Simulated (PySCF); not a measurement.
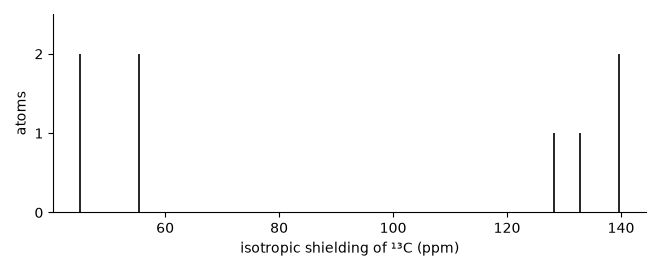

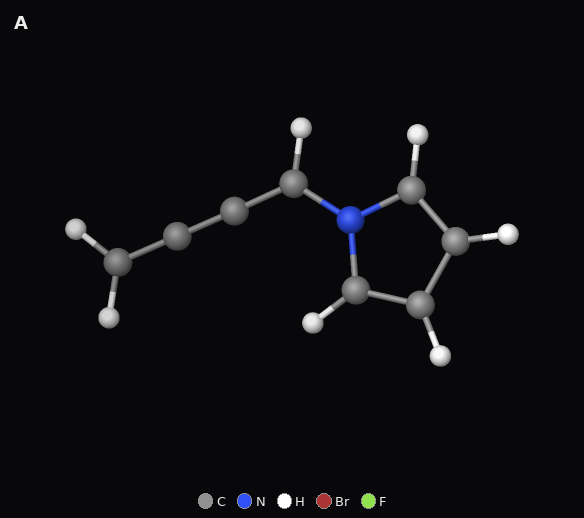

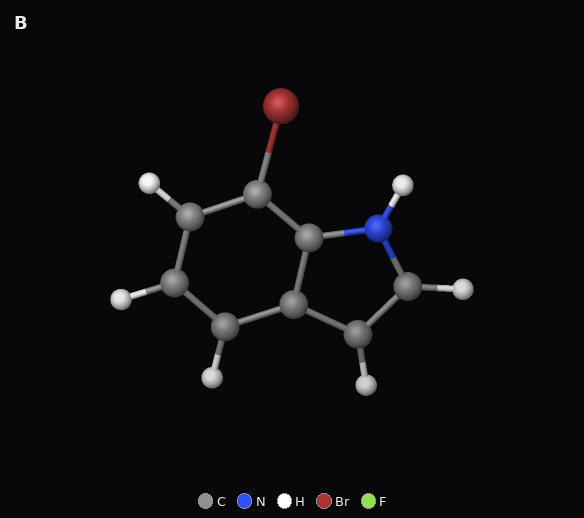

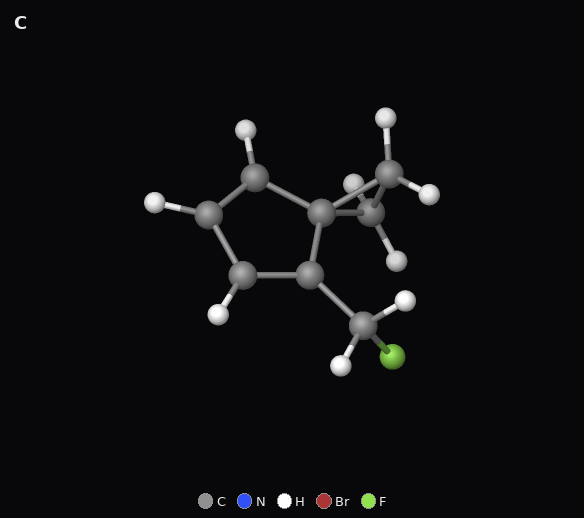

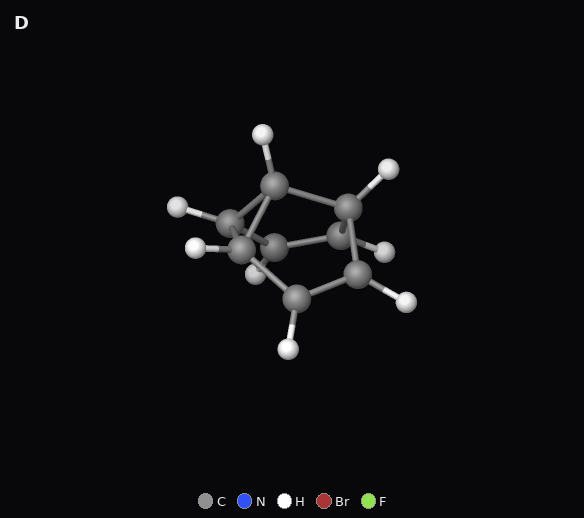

The sticks are computed shieldings of one of the molecules, for one fixed geometry (PBE0-D3(BJ)/def2-SVP) without averaging over rotations. Low shielding means a high chemical shift. Method: GIAO PBE0/pcSseg-1 NMR shielding, non-relativistic, IEF-PCM acetonitrile (PySCF 2.14.0).

**Match the spectrum to a structure.**

D, `C1=CC2C3C=CC1C23`. Its 8 C atoms give lines at 45.1 (2 atoms), 55.3 (2 atoms), 128.2, 132.9, 139.7 (2 atoms) ppm.

Run times: 4 timed runs behind this (PBE0/pcSseg-1 NMR shielding; inputs of 16 to 18 atoms) took 38 to 82 s of wall time each, on one thread (processor not recorded).
